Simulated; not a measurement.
A series of calculations on Cu16NO

**1. Relaxation**

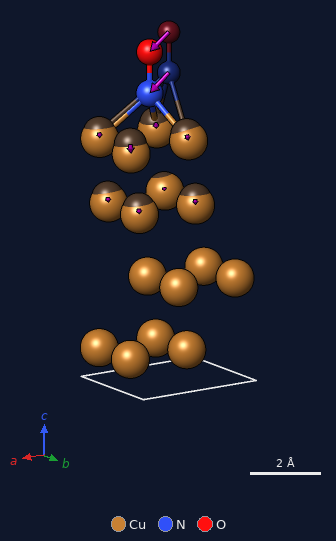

A constrained relaxation of a slab of composition Cu16NO. The starting structure is drawn faded, the final one solid; purple arrows show the displacements, at their true length.

The picture is a ball-and-stick view of the cell of the calculation, outlined in the plane, without the vacuum (origin shifted), seen from a free direction.

It is NO on Cu(111), set down by a guess. The run prepares the start of a later molecular dynamics calculation, from a guessed geometry. 4 atoms are held fixed.

Method: DFT PBEsol, scalar-relativistic, plane waves, PAW. Settings: plane-wave cutoff 420 eV; k-point mesh 3 × 3 × 1; occupations fermi dirac; smearing width 0.1 eV; no spin polarisation; atoms relaxed in a fixed cell; force threshold 0.08 eV/Å; at most 25 steps.

What did the optimiser do to the structure, and how much energy did it gain?

The N atom moves most: 0.82 Å at 46° to the normal (−c side). Largest moves by element: N 0.82 Å, O 0.81 Å, Cu 0.28 Å. The cell stays as it was. Some distances before and after: Cu–N 2.693 → 1.969 Å, Cu–N 2.079 → 1.940 Å, Cu–Cu 2.553 → 2.461 Å, Cu–Cu 2.553 → 2.621 Å. Among the angles between lasting bonds that change: Cu–N–O 142.1° → 129.8°, Cu–N–Cu 75.7° → 85.0°. Over 5 accepted moves (6 points after the start) the energy falls by 0.595 eV per cell of the calculation. The largest force component left free by the constraints goes from 1.1 to 0.075 eV/Å. 1 step only repeated the SCF at the same geometry. Cost: 62 s on 4 threads of Intel(R) Xeon(R) Platinum 8175M CPU @ 2.50GHz (Skylake/Cascade Lake), on a shared host, peak memory 1.6 GiB.

Limits of the set-up: the cell has an odd number of electrons but was run without spin polarisation; the k-point mesh may be coarse for a cell with partly filled bands; the program's low-accuracy preset was used; the periodic images lie only 5.1 Å apart, so the values are limited by the cell's size.

**2. Dynamics**

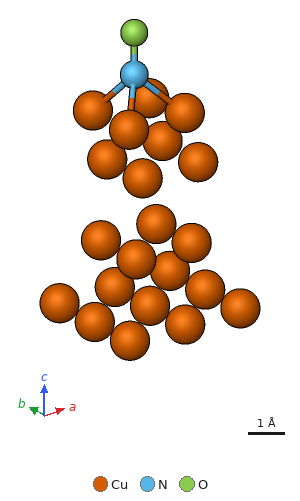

Starting frame of a dynamics run of NO on Cu(111) (18 atoms in the cell). A ball-and-stick model of the simulation cell, with the vacuum cut short, seen slightly off an axis. Bonds to atoms that aren't drawn are left out.

Theory: DFT PBEsol, scalar-relativistic, plane waves, PAW.

Input file:
```yaml
accuracy: low
crystal:
  lattice:
    - [5.105311, 0.0, 0.0]
    - [2.552655, 4.421329, 0.0]
    - [0.0, 0.0, 17.252703]
  atoms:
    - { symbol: Cu, position: [0.0, 0.0, 0.0579619] }
    - { symbol: Cu, position: [0.5, 0.0, 0.0579619] }
    - { symbol: Cu, position: [0.0, 0.5, 0.0579619] }
    - { symbol: Cu, position: [0.5, 0.5, 0.0579619] }
    - { symbol: Cu, position: [0.16448268, 0.16775648, 0.17422554] }
    - { symbol: Cu, position: [0.66483009, 0.16667647, 0.17469858] }
    - { symbol: Cu, position: [0.1635052, 0.66824475, 0.17475134] }
    - { symbol: Cu, position: [0.66483102, 0.66849138, 0.17469885] }
    - { symbol: Cu, position: [-0.16907402, 0.33453501, 0.2897452] }
    - { symbol: Cu, position: [0.32788165, 0.33432859, 0.29000689] }
    - { symbol: Cu, position: [-0.17139812, 0.83570111, 0.29370169] }
    - { symbol: Cu, position: [0.32788149, 0.83778091, 0.29000647] }
    - { symbol: Cu, position: [-0.00983401, -0.00176598, 0.41012335] }
    - { symbol: Cu, position: [0.49727168, 0.00135944, 0.41063181] }
    - { symbol: Cu, position: [-0.00983216, 0.5115955, 0.41012084] }
    - { symbol: Cu, position: [0.49424503, 0.50287245, 0.40394773] }
    - { symbol: "N", position: [0.15044064, 0.17477662, 0.48217596] }
    - { symbol: O, position: [0.15016053, 0.17496414, 0.55194291] }
basis:
  ecutwfc: 420.0
kpoints:
  mp_grid: { grid: [3, 3, 1] }
hamiltonian:
  xc: pbesol
scf:
  occupations: { method: fermi_dirac, width: 0.1 }
  lower_state_search: "off"
md:
  timestep: 1.5
  n_steps: 160
  ensemble: nvt_langevin
  temperature: 500.0
  initial_velocities: maxwell_boltzmann
  seed: 103911
  friction: 0.01
  constraints: [{ sites: [0, 1, 2, 3] }]
```

Command:
```bash
dft run input.yaml --threads 4 --pin off --max-ram 10240MiB --backend cpu --events-out ev --progress --plain --runs-dir out
```

Q: What does the trajectory do?

A: The mean temperature in the second half is 532 K (standard deviation 98 K). The potential energy still changes at the end, so equilibrium isn't shown. The potential energy in the second half lies on average 63.3 meV per atom above the first frame. Root-mean-square distances from the starting positions over the second half, with the common drift of all atoms taken out: N 0.35 Å, O 0.26 Å, Cu 0.25 Å. Against the typical shortest distance between atoms in the first frame, about 2.5 Å these are wide excursions, but the first-neighbour bonds of the start all hold: the network flexes, or its layers or units shift against each other, without breaking.

Along the run (each row but the first and the last is the mean over the interval that it begins):

```csv
time (fs),potential energy (meV/atom),T (K)
0.0,0.0,500
39.0,53.1,413
78.0,57.9,436
117.0,57.5,425
156.0,64.6,597
195.0,65.1,576
234.0,74.1,488
```

The paths of the atoms, magnified 2 times:

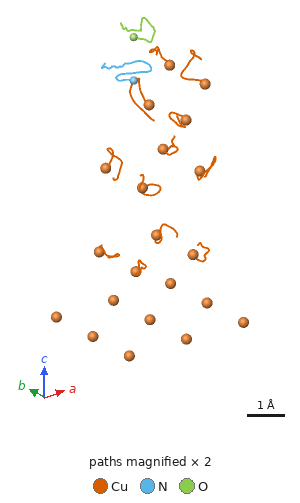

Limits of the set-up: the cell has an odd number of electrons but was run without spin polarisation; the k-point mesh may be coarse for a cell with partly filled bands; the program's low-accuracy preset was used; the periodic images lie only 5.1 Å apart, so the values are limited by the cell's size.

**3. Dynamics**

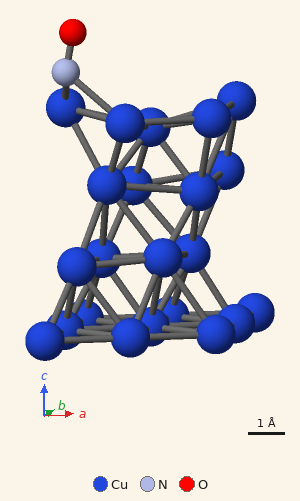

Starting frame of a dynamics run of NO on Cu(111) (18 atoms in the cell). It starts from the last geometry of an earlier run, with fresh velocities. The picture is a ball-and-stick view of the simulation cell, with the vacuum cut short, seen slightly off an axis. Bonds to atoms that aren't drawn are left out.

Method: DFT PBEsol, scalar-relativistic, plane waves, PAW.

Input file:
```yaml
accuracy: low
crystal:
  lattice:
    - [5.105311, 0.0, 0.0]
    - [2.552655, 4.421329, 0.0]
    - [0.0, 0.0, 17.252703]
  atoms:
    - { symbol: Cu, position: [0.0, 0.0, 0.0579619] }
    - { symbol: Cu, position: [0.5, 0.0, 0.0579619] }
    - { symbol: Cu, position: [0.0, 0.5, 0.0579619] }
    - { symbol: Cu, position: [0.5, 0.5, 0.0579619] }
    - { symbol: Cu, position: [0.15347678, 0.14589655, 0.17477878] }
    - { symbol: Cu, position: [0.6600063, 0.129955, 0.18458324] }
    - { symbol: Cu, position: [0.18549292, 0.6364579, 0.17090811] }
    - { symbol: Cu, position: [0.71498829, 0.60779622, 0.17429754] }
    - { symbol: Cu, position: [-0.16822953, 0.30519964, 0.28707493] }
    - { symbol: Cu, position: [0.29485392, 0.29576337, 0.30385813] }
    - { symbol: Cu, position: [-0.13427041, 0.81455669, 0.30377554] }
    - { symbol: Cu, position: [0.33386641, 0.79320267, 0.28477813] }
    - { symbol: Cu, position: [-0.03621227, 0.04718929, 0.41678997] }
    - { symbol: Cu, position: [0.46573168, 0.01305885, 0.41516923] }
    - { symbol: Cu, position: [-0.00392004, 0.54520042, 0.42745766] }
    - { symbol: Cu, position: [0.50750905, 0.48694978, 0.39133153] }
    - { symbol: "N", position: [0.06699417, 0.23946421, 0.49673691] }
    - { symbol: O, position: [0.11545358, 0.20737121, 0.56340399] }
basis:
  ecutwfc: 420.0
kpoints:
  mp_grid: { grid: [3, 3, 1] }
hamiltonian:
  xc: pbesol
scf:
  occupations: { method: fermi_dirac, width: 0.1 }
  lower_state_search: "off"
  max_iter: 82
md:
  timestep: 1
  n_steps: 200
  ensemble: nvt_langevin
  temperature: 750.0
  initial_velocities: maxwell_boltzmann
  seed: 477283
  friction: 0.5
  constraints: [{ sites: [0, 1, 2, 3] }]
```

Run as
```bash
dft run input.yaml --threads 4 --pin off --max-ram 10240MiB --backend cpu --events-out ev --progress --plain --runs-dir out
```

Question: Predict how the run goes.

Answer: The mean temperature in the second half is 778 K (standard deviation 164 K). The potential energy in the second half lies on average 28.3 meV per atom above the first frame. Root-mean-square distances from the starting positions over the second half, with the common drift of all atoms taken out: N 0.29 Å, O 0.26 Å, Cu 0.12 Å. That is small against the typical shortest distance between atoms in the first frame, about 2.3 Å: the atoms vibrate about their sites and the arrangement holds. The friction is so strong that the slow modes are overdamped, and the motion no longer resembles free dynamics.

Along the run (each row but the first and the last is the mean over the interval that it begins):

| time (fs) | potential energy (meV/atom) | T (K) |
| --- | --- | --- |
| 0.0 | 0.0 | 750 |
| 25.0 | 5.9 | 695 |
| 50.0 | 1.4 | 659 |
| 75.0 | 6.7 | 740 |
| 100.0 | 24.9 | 790 |
| 125.0 | 29.3 | 675 |
| 150.0 | 37.2 | 798 |
| 175.0 | 22.5 | 831 |
| 200.0 | 13.6 | 1180 |

The paths of the atoms, magnified 2 times:

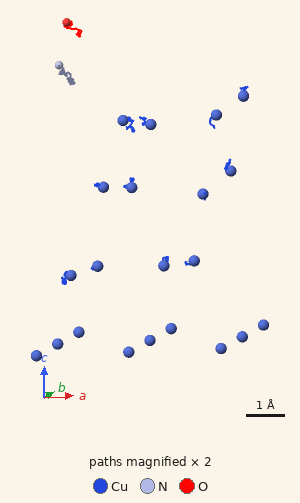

Limits of the set-up: the cell has an odd number of electrons but was run without spin polarisation; the k-point mesh may be coarse for a cell with partly filled bands; the program's low-accuracy preset was used; the periodic images lie only 5.1 Å apart, so the values are limited by the cell's size.
